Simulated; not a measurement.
## WH$_{4}$ClF: molecular dynamics (part 1 of 4)

WH$_{4}$ClF, computed with RKS PBE-D4/def2-SVP.

It belongs to a series of runs on one base structure; here: dynamics from the last frame of an earlier run. Figures and captions count atoms from 1; the log counts them from 0 in places.

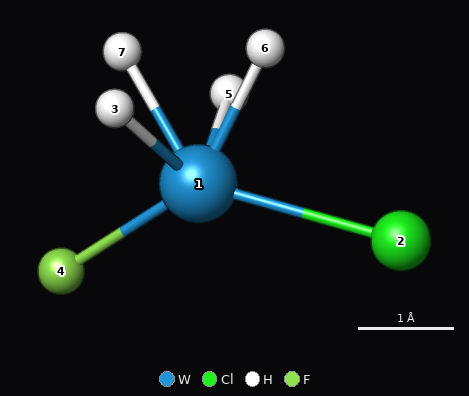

*The structure as given in the input (ball-and-stick view, seen at a tilt; atoms are numbered from 1 in the order of the input). Sticks mark near contacts.*

Bond lengths as drawn: Cl–W 2.28 Å, F–W 1.90 Å and H–W 1.62 to 1.70 Å.

## Input
```yaml
crystal:
  periodic: [false, false, false]
  atoms:
    - { symbol: W, position_ang: [0.021649, 0.357928, 0.370183] }
    - { symbol: Cl, position_ang: [-0.046616, -0.447165, 2.498842] }
    - { symbol: H, position_ang: [1.273272, -0.22778, -0.614242] }
    - { symbol: F, position_ang: [-0.087156, 2.103868, -0.362249] }
    - { symbol: H, position_ang: [-1.471831, -0.109605, -0.120268] }
    - { symbol: H, position_ang: [-0.1888, -1.232121, 0.144629] }
    - { symbol: H, position_ang: [-0.278804, -0.218217, -1.127729] }
basis:
  gaussian: { orbitals: def2-SVP }
hamiltonian:
  xc: pbe
  dispersion: d4
md:
  timestep: 0.5
  n_steps: 100
  ensemble: nve
  temperature: 200.0
  initial_velocities: maxwell_boltzmann
  seed: 428415
```

Run as:
```bash
dft run input.yaml --threads 1 --pin off --max-ram 2048MiB --backend cpu --events-out ev --progress --plain --runs-dir out
```

## Log
```
Engine: dft, aarch64-unknown-linux-gnu
Functional definition: PBE
  parameter kappa = 0.804
  parameter beta = 0.06672455060314922
  exchange = pbe_x(kappa = kappa, mu = beta*pi^2/3)
  correlation = pbe_c(beta = beta)
882 factors; their error is unknown
mean field evaluation 1: about -17114.6407 eV, gradient 3.9e1 eV
mean field evaluation 2: about -17094.9352 eV, gradient 1.1e2 eV
mean field evaluation 4: about -17117.8284 eV, gradient 9.8e0 eV
mean field evaluation 8: about -17118.0690 eV, gradient 1.1e-1 eV
mean field evaluation 16: about -17118.0138 eV, gradient 5.2e-4 eV
mean field -17118.01377273 eV, -629.0754031412 hartree, gradient 3.1e-5 eV, S^2 0.000000; 0 other end points of the search recorded, 0 dependent functions left out
the calculation of the forces begins
reference -17118.01383190 eV, -629.0754053159 hartree; 22, 22 occupied and 62, 62 virtual orbitals, 882 factors
md step     0: t =     0.00 fs  T =   200.0 K  F+E_penalty+E_count = -17118.16198616 eV  E_kin = 0.129260 eV  conserved = -17118.03272616 eV  (29 SCF iters)
these checks for a lower state are left out or cut short: starts, cluster_reference, orbital_swaps, neighbouring_geometries, increment
882 factors; their error is unknown
mean field -17117.99406487 eV, -629.0746788908 hartree, gradient 2.4e-5 eV, S^2 0.000000; 0 other end points of the search recorded, 0 dependent functions left out
the calculation of the forces begins
reference -17117.99412410 eV, -629.0746810675 hartree; 22, 22 occupied and 62, 62 virtual orbitals, 882 factors
md step     1: t =     0.50 fs  T =   170.1 K  F+E_penalty+E_count = -17118.14240843 eV  E_kin = 0.109912 eV  conserved = -17118.03249655 eV  (33 SCF iters, 7 dispersion substeps)
[... from here on the SCF iterations and repeated set-up lines of each step are left out, up to the last step ...]
md step     2: t =     1.00 fs  T =   150.2 K  F+E_penalty+E_count = -17118.12943731 eV  E_kin = 0.097098 eV  conserved = -17118.03233883 eV  (33 SCF iters, 7 dispersion substeps)
md step     3: t =     1.50 fs  T =   144.3 K  F+E_penalty+E_count = -17118.12555646 eV  E_kin = 0.093260 eV  conserved = -17118.03229667 eV  (33 SCF iters, 7 dispersion substeps)
md step     4: t =     2.00 fs  T =   153.2 K  F+E_penalty+E_count = -17118.13142548 eV  E_kin = 0.099042 eV  conserved = -17118.03238319 eV  (33 SCF iters, 7 dispersion substeps)
md step     5: t =     2.50 fs  T =   175.0 K  F+E_penalty+E_count = -17118.14568381 eV  E_kin = 0.113109 eV  conserved = -17118.03257500 eV  (33 SCF iters, 7 dispersion substeps)
md step     6: t =     3.00 fs  T =   205.0 K  F+E_penalty+E_count = -17118.16530679 eV  E_kin = 0.132486 eV  conserved = -17118.03282079 eV  (33 SCF iters, 7 dispersion substeps)
md step     7: t =     3.50 fs  T =   237.2 K  F+E_penalty+E_count = -17118.18638715 eV  E_kin = 0.153327 eV  conserved = -17118.03306013 eV  (33 SCF iters, 7 dispersion substeps)
md step     8: t =     4.00 fs  T =   265.9 K  F+E_penalty+E_count = -17118.20506315 eV  E_kin = 0.171820 eV  conserved = -17118.03324283 eV  (33 SCF iters, 7 dispersion substeps)
md step     9: t =     4.50 fs  T =   286.2 K  F+E_penalty+E_count = -17118.21830338 eV  E_kin = 0.184963 eV  conserved = -17118.03334074 eV  (33 SCF iters, 7 dispersion substeps)
md step    10: t =     5.00 fs  T =   295.6 K  F+E_penalty+E_count = -17118.22436561 eV  E_kin = 0.191016 eV  conserved = -17118.03334955 eV  (33 SCF iters, 9 dispersion substeps)
md step    11: t =     5.50 fs  T =   293.4 K  F+E_penalty+E_count = -17118.22289503 eV  E_kin = 0.189612 eV  conserved = -17118.03328284 eV  (33 SCF iters, 9 dispersion substeps)
md step    12: t =     6.00 fs  T =   280.9 K  F+E_penalty+E_count = -17118.21474030 eV  E_kin = 0.181577 eV  conserved = -17118.03316367 eV  (33 SCF iters, 9 dispersion substeps)
md step    13: t =     6.50 fs  T =   260.9 K  F+E_penalty+E_count = -17118.20161134 eV  E_kin = 0.168594 eV  conserved = -17118.03301723 eV  (33 SCF iters, 9 dispersion substeps)
md step    14: t =     7.00 fs  T =   236.5 K  F+E_penalty+E_count = -17118.18569232 eV  E_kin = 0.152826 eV  conserved = -17118.03286606 eV  (33 SCF iters, 9 dispersion substeps)
md step    15: t =     7.50 fs  T =   211.3 K  F+E_penalty+E_count = -17118.16928744 eV  E_kin = 0.136560 eV  conserved = -17118.03272764 eV  (32 SCF iters, 9 dispersion substeps)
md step    16: t =     8.00 fs  T =   188.6 K  F+E_penalty+E_count = -17118.15453840 eV  E_kin = 0.121924 eV  conserved = -17118.03261394 eV  (33 SCF iters, 9 dispersion substeps)
md step    17: t =     8.50 fs  T =   171.3 K  F+E_penalty+E_count = -17118.14322318 eV  E_kin = 0.110691 eV  conserved = -17118.03253229 eV  (31 SCF iters, 9 dispersion substeps)
md step    18: t =     9.00 fs  T =   161.1 K  F+E_penalty+E_count = -17118.13662836 eV  E_kin = 0.104142 eV  conserved = -17118.03248639 eV  (32 SCF iters, 9 dispersion substeps)
md step    19: t =     9.50 fs  T =   159.4 K  F+E_penalty+E_count = -17118.13548082 eV  E_kin = 0.103004 eV  conserved = -17118.03247727 eV  (33 SCF iters, 9 dispersion substeps)
md step    20: t =    10.00 fs  T =   166.2 K  F+E_penalty+E_count = -17118.13992518 eV  E_kin = 0.107421 eV  conserved = -17118.03250397 eV  (32 SCF iters, 9 dispersion substeps)
md step    21: t =    10.50 fs  T =   181.0 K  F+E_penalty+E_count = -17118.14953593 eV  E_kin = 0.116972 eV  conserved = -17118.03256403 eV  (33 SCF iters, 9 dispersion substeps)
md step    22: t =    11.00 fs  T =   202.2 K  F+E_penalty+E_count = -17118.16335756 eV  E_kin = 0.130704 eV  conserved = -17118.03265345 eV  (32 SCF iters, 9 dispersion substeps)
md step    23: t =    11.50 fs  T =   227.8 K  F+E_penalty+E_count = -17118.17997150 eV  E_kin = 0.147205 eV  conserved = -17118.03276692 eV  (33 SCF iters, 9 dispersion substeps)
md step    24: t =    12.00 fs  T =   254.8 K  F+E_penalty+E_count = -17118.19759008 eV  E_kin = 0.164693 eV  conserved = -17118.03289690 eV  (33 SCF iters, 9 dispersion substeps)
md step    25: t =    12.50 fs  T =   280.3 K  F+E_penalty+E_count = -17118.21418422 eV  E_kin = 0.181151 eV  conserved = -17118.03303355 eV  (33 SCF iters, 9 dispersion substeps)
md step    26: t =    13.00 fs  T =   300.9 K  F+E_penalty+E_count = -17118.22764924 eV  E_kin = 0.194485 eV  conserved = -17118.03316426 eV  (33 SCF iters, 9 dispersion substeps)
md step    27: t =    13.50 fs  T =   313.7 K  F+E_penalty+E_count = -17118.23601347 eV  E_kin = 0.202740 eV  conserved = -17118.03327347 eV  (33 SCF iters, 9 dispersion substeps)
md step    28: t =    14.00 fs  T =   316.2 K  F+E_penalty+E_count = -17118.23768903 eV  E_kin = 0.204346 eV  conserved = -17118.03334331 eV  (33 SCF iters, 9 dispersion substeps)
md step    29: t =    14.50 fs  T =   307.0 K  F+E_penalty+E_count = -17118.23175130 eV  E_kin = 0.198396 eV  conserved = -17118.03335557 eV  (33 SCF iters, 9 dispersion substeps)
md step    30: t =    15.00 fs  T =   286.1 K  F+E_penalty+E_count = -17118.21821404 eV  E_kin = 0.184918 eV  conserved = -17118.03329579 eV  (33 SCF iters, 9 dispersion substeps)
md step    31: t =    15.50 fs  T =   255.4 K  F+E_penalty+E_count = -17118.19823778 eV  E_kin = 0.165079 eV  conserved = -17118.03315855 eV  (33 SCF iters, 9 dispersion substeps)
md step    32: t =    16.00 fs  T =   218.5 K  F+E_penalty+E_count = -17118.17418553 eV  E_kin = 0.141231 eV  conserved = -17118.03295438 eV  (33 SCF iters, 9 dispersion substeps)
md step    33: t =    16.50 fs  T =   180.6 K  F+E_penalty+E_count = -17118.14942965 eV  E_kin = 0.116716 eV  conserved = -17118.03271388 eV  (33 SCF iters, 9 dispersion substeps)
md step    34: t =    17.00 fs  T =   147.6 K  F+E_penalty+E_count = -17118.12785345 eV  E_kin = 0.095368 eV  conserved = -17118.03248584 eV  (33 SCF iters, 9 dispersion substeps)
md step    35: t =    17.50 fs  T =   125.0 K  F+E_penalty+E_count = -17118.11308609 eV  E_kin = 0.080760 eV  conserved = -17118.03232626 eV  (33 SCF iters, 9 dispersion substeps)
md step    36: t =    18.00 fs  T =   116.6 K  F+E_penalty+E_count = -17118.10764240 eV  E_kin = 0.075362 eV  conserved = -17118.03228028 eV  (29 SCF iters, 9 dispersion substeps)
md step    37: t =    18.50 fs  T =   123.6 K  F+E_penalty+E_count = -17118.11223993 eV  E_kin = 0.079876 eV  conserved = -17118.03236412 eV  (33 SCF iters, 9 dispersion substeps)
md step    38: t =    19.00 fs  T =   143.9 K  F+E_penalty+E_count = -17118.12555779 eV  E_kin = 0.093001 eV  conserved = -17118.03255709 eV  (33 SCF iters, 9 dispersion substeps)
md step    39: t =    19.50 fs  T =   172.9 K  F+E_penalty+E_count = -17118.14455294 eV  E_kin = 0.111744 eV  conserved = -17118.03280868 eV  (33 SCF iters, 9 dispersion substeps)
md step    40: t =    20.00 fs  T =   204.5 K  F+E_penalty+E_count = -17118.16522997 eV  E_kin = 0.132173 eV  conserved = -17118.03305706 eV  (32 SCF iters, 9 dispersion substeps)
md step    41: t =    20.50 fs  T =   232.6 K  F+E_penalty+E_count = -17118.18359039 eV  E_kin = 0.150341 eV  conserved = -17118.03324938 eV  (32 SCF iters, 9 dispersion substeps)
md step    42: t =    21.00 fs  T =   252.4 K  F+E_penalty+E_count = -17118.19645633 eV  E_kin = 0.163101 eV  conserved = -17118.03335522 eV  (31 SCF iters, 9 dispersion substeps)
md step    43: t =    21.50 fs  T =   260.9 K  F+E_penalty+E_count = -17118.20196485 eV  E_kin = 0.168596 eV  conserved = -17118.03336876 eV  (32 SCF iters, 9 dispersion substeps)
md step    44: t =    22.00 fs  T =   257.4 K  F+E_penalty+E_count = -17118.19968545 eV  E_kin = 0.166382 eV  conserved = -17118.03330391 eV  (32 SCF iters, 9 dispersion substeps)
md step    45: t =    22.50 fs  T =   243.3 K  F+E_penalty+E_count = -17118.19043456 eV  E_kin = 0.157250 eV  conserved = -17118.03318452 eV  (32 SCF iters, 9 dispersion substeps)
md step    46: t =    23.00 fs  T =   221.1 K  F+E_penalty+E_count = -17118.17592026 eV  E_kin = 0.142883 eV  conserved = -17118.03303714 eV  (32 SCF iters, 9 dispersion substeps)
md step    47: t =    23.50 fs  T =   194.1 K  F+E_penalty+E_count = -17118.15833745 eV  E_kin = 0.125452 eV  conserved = -17118.03288526 eV  (32 SCF iters, 9 dispersion substeps)
md step    48: t =    24.00 fs  T =   165.9 K  F+E_penalty+E_count = -17118.13999967 eV  E_kin = 0.107253 eV  conserved = -17118.03274651 eV  (32 SCF iters, 9 dispersion substeps)
md step    49: t =    24.50 fs  T =   139.9 K  F+E_penalty+E_count = -17118.12305046 eV  E_kin = 0.090417 eV  conserved = -17118.03263315 eV  (32 SCF iters, 9 dispersion substeps)
md step    50: t =    25.00 fs  T =   118.7 K  F+E_penalty+E_count = -17118.10926138 eV  E_kin = 0.076709 eV  conserved = -17118.03255210 eV  (32 SCF iters, 9 dispersion substeps)
md step    51: t =    25.50 fs  T =   104.3 K  F+E_penalty+E_count = -17118.09991036 eV  E_kin = 0.067404 eV  conserved = -17118.03250652 eV  (32 SCF iters, 9 dispersion substeps)
md step    52: t =    26.00 fs  T =    97.8 K  F+E_penalty+E_count = -17118.09572239 eV  E_kin = 0.063226 eV  conserved = -17118.03249672 eV  (32 SCF iters, 9 dispersion substeps)
md step    53: t =    26.50 fs  T =    99.5 K  F+E_penalty+E_count = -17118.09685765 eV  E_kin = 0.064337 eV  conserved = -17118.03252112 eV  (32 SCF iters, 9 dispersion substeps)
md step    54: t =    27.00 fs  T =   108.9 K  F+E_penalty+E_count = -17118.10293380 eV  E_kin = 0.070357 eV  conserved = -17118.03257655 eV  (32 SCF iters, 9 dispersion substeps)
md step    55: t =    27.50 fs  T =   124.4 K  F+E_penalty+E_count = -17118.11307534 eV  E_kin = 0.080416 eV  conserved = -17118.03265899 eV  (31 SCF iters, 9 dispersion substeps)
md step    56: t =    28.00 fs  T =   144.2 K  F+E_penalty+E_count = -17118.12598478 eV  E_kin = 0.093222 eV  conserved = -17118.03276277 eV  (32 SCF iters, 9 dispersion substeps)
md step    57: t =    28.50 fs  T =   165.8 K  F+E_penalty+E_count = -17118.14003782 eV  E_kin = 0.107157 eV  conserved = -17118.03288084 eV  (32 SCF iters, 9 dispersion substeps)
md step    58: t =    29.00 fs  T =   186.3 K  F+E_penalty+E_count = -17118.15340380 eV  E_kin = 0.120399 eV  conserved = -17118.03300439 eV  (32 SCF iters, 9 dispersion substeps)
md step    59: t =    29.50 fs  T =   202.8 K  F+E_penalty+E_count = -17118.16419527 eV  E_kin = 0.131073 eV  conserved = -17118.03312203 eV  (32 SCF iters, 9 dispersion substeps)
md step    60: t =    30.00 fs  T =   212.6 K  F+E_penalty+E_count = -17118.17065289 eV  E_kin = 0.137432 eV  conserved = -17118.03322064 eV  (33 SCF iters, 9 dispersion substeps)
md step    61: t =    30.50 fs  T =   213.6 K  F+E_penalty+E_count = -17118.17136251 eV  E_kin = 0.138078 eV  conserved = -17118.03328452 eV  (33 SCF iters, 9 dispersion substeps)
md step    62: t =    31.00 fs  T =   204.6 K  F+E_penalty+E_count = -17118.16550075 eV  E_kin = 0.132203 eV  conserved = -17118.03329725 eV  (33 SCF iters, 9 dispersion substeps)
md step    63: t =    31.50 fs  T =   185.4 K  F+E_penalty+E_count = -17118.15308283 eV  E_kin = 0.119838 eV  conserved = -17118.03324498 eV  (33 SCF iters, 9 dispersion substeps)
md step    64: t =    32.00 fs  T =   157.9 K  F+E_penalty+E_count = -17118.13516293 eV  E_kin = 0.102042 eV  conserved = -17118.03312102 eV  (33 SCF iters, 9 dispersion substeps)
md step    65: t =    32.50 fs  T =   125.3 K  F+E_penalty+E_count = -17118.11391040 eV  E_kin = 0.080978 eV  conserved = -17118.03293266 eV  (33 SCF iters, 9 dispersion substeps)
md step    66: t =    33.00 fs  T =    92.5 K  F+E_penalty+E_count = -17118.09246635 eV  E_kin = 0.059760 eV  conserved = -17118.03270609 eV  (33 SCF iters, 9 dispersion substeps)
md step    67: t =    33.50 fs  T =    65.0 K  F+E_penalty+E_count = -17118.07451072 eV  E_kin = 0.042024 eV  conserved = -17118.03248623 eV  (33 SCF iters, 9 dispersion substeps)
md step    68: t =    34.00 fs  T =    48.3 K  F+E_penalty+E_count = -17118.06355347 eV  E_kin = 0.031226 eV  conserved = -17118.03232779 eV  (33 SCF iters, 9 dispersion substeps)
md step    69: t =    34.50 fs  T =    46.1 K  F+E_penalty+E_count = -17118.06209418 eV  E_kin = 0.029817 eV  conserved = -17118.03227755 eV  (32 SCF iters, 9 dispersion substeps)
md step    70: t =    35.00 fs  T =    59.7 K  F+E_penalty+E_count = -17118.07091365 eV  E_kin = 0.038558 eV  conserved = -17118.03235563 eV  (33 SCF iters, 9 dispersion substeps)
md step    71: t =    35.50 fs  T =    87.0 K  F+E_penalty+E_count = -17118.08877468 eV  E_kin = 0.056230 eV  conserved = -17118.03254517 eV  (33 SCF iters, 9 dispersion substeps)
md step    72: t =    36.00 fs  T =   123.6 K  F+E_penalty+E_count = -17118.11268099 eV  E_kin = 0.079883 eV  conserved = -17118.03279763 eV  (33 SCF iters, 9 dispersion substeps)
md step    73: t =    36.50 fs  T =   163.3 K  F+E_penalty+E_count = -17118.13861695 eV  E_kin = 0.105566 eV  conserved = -17118.03305065 eV  (33 SCF iters, 9 dispersion substeps)
md step    74: t =    37.00 fs  T =   200.0 K  F+E_penalty+E_count = -17118.16250285 eV  E_kin = 0.129253 eV  conserved = -17118.03324946 eV  (30 SCF iters, 9 dispersion substeps)
md step    75: t =    37.50 fs  T =   228.5 K  F+E_penalty+E_count = -17118.18104701 eV  E_kin = 0.147686 eV  conserved = -17118.03336149 eV  (33 SCF iters, 9 dispersion substeps)
md step    76: t =    38.00 fs  T =   245.8 K  F+E_penalty+E_count = -17118.19227115 eV  E_kin = 0.158891 eV  conserved = -17118.03338003 eV  (33 SCF iters, 9 dispersion substeps)
md step    77: t =    38.50 fs  T =   251.2 K  F+E_penalty+E_count = -17118.19564532 eV  E_kin = 0.162327 eV  conserved = -17118.03331864 eV  (33 SCF iters, 9 dispersion substeps)
md step    78: t =    39.00 fs  T =   245.6 K  F+E_penalty+E_count = -17118.19190563 eV  E_kin = 0.158703 eV  conserved = -17118.03320229 eV  (33 SCF iters, 9 dispersion substeps)
md step    79: t =    39.50 fs  T =   231.5 K  F+E_penalty+E_count = -17118.18268892 eV  E_kin = 0.149631 eV  conserved = -17118.03305796 eV  (33 SCF iters, 9 dispersion substeps)
md step    80: t =    40.00 fs  T =   212.3 K  F+E_penalty+E_count = -17118.17011771 eV  E_kin = 0.137208 eV  conserved = -17118.03290984 eV  (33 SCF iters, 9 dispersion substeps)
md step    81: t =    40.50 fs  T =   191.3 K  F+E_penalty+E_count = -17118.15642316 eV  E_kin = 0.123647 eV  conserved = -17118.03277587 eV  (33 SCF iters, 9 dispersion substeps)
md step    82: t =    41.00 fs  T =   171.7 K  F+E_penalty+E_count = -17118.14365432 eV  E_kin = 0.110986 eV  conserved = -17118.03266793 eV  (33 SCF iters, 9 dispersion substeps)
md step    83: t =    41.50 fs  T =   156.1 K  F+E_penalty+E_count = -17118.13348205 eV  E_kin = 0.100890 eV  conserved = -17118.03259218 eV  (33 SCF iters, 9 dispersion substeps)
md step    84: t =    42.00 fs  T =   146.3 K  F+E_penalty+E_count = -17118.12708930 eV  E_kin = 0.094539 eV  conserved = -17118.03255061 eV  (33 SCF iters, 9 dispersion substeps)
md step    85: t =    42.50 fs  T =   143.3 K  F+E_penalty+E_count = -17118.12512927 eV  E_kin = 0.092587 eV  conserved = -17118.03254214 eV  (33 SCF iters, 9 dispersion substeps)
md step    86: t =    43.00 fs  T =   147.3 K  F+E_penalty+E_count = -17118.12773436 eV  E_kin = 0.095170 eV  conserved = -17118.03256395 eV  (33 SCF iters, 9 dispersion substeps)
md step    87: t =    43.50 fs  T =   157.7 K  F+E_penalty+E_count = -17118.13455989 eV  E_kin = 0.101948 eV  conserved = -17118.03261163 eV  (33 SCF iters, 9 dispersion substeps)
md step    88: t =    44.00 fs  T =   173.6 K  F+E_penalty+E_count = -17118.14485286 eV  E_kin = 0.112173 eV  conserved = -17118.03267992 eV  (33 SCF iters, 9 dispersion substeps)
md step    89: t =    44.50 fs  T =   193.1 K  F+E_penalty+E_count = -17118.15753717 eV  E_kin = 0.124774 eV  conserved = -17118.03276295 eV  (33 SCF iters, 9 dispersion substeps)
md step    90: t =    45.00 fs  T =   214.2 K  F+E_penalty+E_count = -17118.17131003 eV  E_kin = 0.138456 eV  conserved = -17118.03285452 eV  (33 SCF iters, 9 dispersion substeps)
md step    91: t =    45.50 fs  T =   234.9 K  F+E_penalty+E_count = -17118.18474587 eV  E_kin = 0.151798 eV  conserved = -17118.03294805 eV  (33 SCF iters, 9 dispersion substeps)
md step    92: t =    46.00 fs  T =   252.8 K  F+E_penalty+E_count = -17118.19640663 eV  E_kin = 0.163370 eV  conserved = -17118.03303681 eV  (33 SCF iters, 9 dispersion substeps)
md step    93: t =    46.50 fs  T =   265.9 K  F+E_penalty+E_count = -17118.20495729 eV  E_kin = 0.171844 eV  conserved = -17118.03311317 eV  (28 SCF iters, 9 dispersion substeps)
md step    94: t =    47.00 fs  T =   272.5 K  F+E_penalty+E_count = -17118.20929129 eV  E_kin = 0.176123 eV  conserved = -17118.03316847 eV  (33 SCF iters, 9 dispersion substeps)
md step    95: t =    47.50 fs  T =   271.5 K  F+E_penalty+E_count = -17118.20866799 eV  E_kin = 0.175475 eV  conserved = -17118.03319320 eV  (33 SCF iters, 9 dispersion substeps)
md step    96: t =    48.00 fs  T =   262.5 K  F+E_penalty+E_count = -17118.20286041 eV  E_kin = 0.169683 eV  conserved = -17118.03317749 eV  (31 SCF iters, 9 dispersion substeps)
md step    97: t =    48.50 fs  T =   246.3 K  F+E_penalty+E_count = -17118.19229969 eV  E_kin = 0.159186 eV  conserved = -17118.03311380 eV  (32 SCF iters, 9 dispersion substeps)
md step    98: t =    49.00 fs  T =   224.6 K  F+E_penalty+E_count = -17118.17817727 eV  E_kin = 0.145177 eV  conserved = -17118.03300055 eV  (32 SCF iters, 9 dispersion substeps)
md step    99: t =    49.50 fs  T =   200.5 K  F+E_penalty+E_count = -17118.16244538 eV  E_kin = 0.129598 eV  conserved = -17118.03284735 eV  (33 SCF iters, 9 dispersion substeps)
these checks for a lower state are left out or cut short: starts, cluster_reference, orbital_swaps, neighbouring_geometries, increment
882 factors; their error is unknown
mean field -17117.99961559 eV, -629.0748828760 hartree, gradient 2.4e-5 eV, S^2 0.000000; 0 other end points of the search recorded, 0 dependent functions left out
the calculation of the forces begins
reference -17117.99967527 eV, -629.0748850693 hartree; 22, 22 occupied and 62, 62 virtual orbitals, 882 factors
882 factors; their error is unknown
mean field evaluation 832: about -17118.0546 eV, gradient 5.2e-1 eV
mean field -17117.99961559 eV, -629.0748828760 hartree, gradient 2.6e-5 eV, S^2 0.000000; 1 other end points of the search recorded, 0 dependent functions left out
the calculation of the forces begins
reference -17117.99967527 eV, -629.0748850693 hartree; 22, 22 occupied and 62, 62 virtual orbitals, 882 factors
md step   100: t =    50.00 fs  T =   177.9 K  F+E_penalty+E_count = -17118.14764399 eV  E_kin = 0.114966 eV  conserved = -17118.03267810 eV  (29 SCF iters, 9 dispersion substeps)
```

A run of the PBE-D4/def2-SVP dynamics calculation behind this (7 atoms in its input) took 4 min (wall time) on one thread of Arm Neoverse V2, with a peak memory of 0.15 GiB. The host was shared, and the program was a development build.
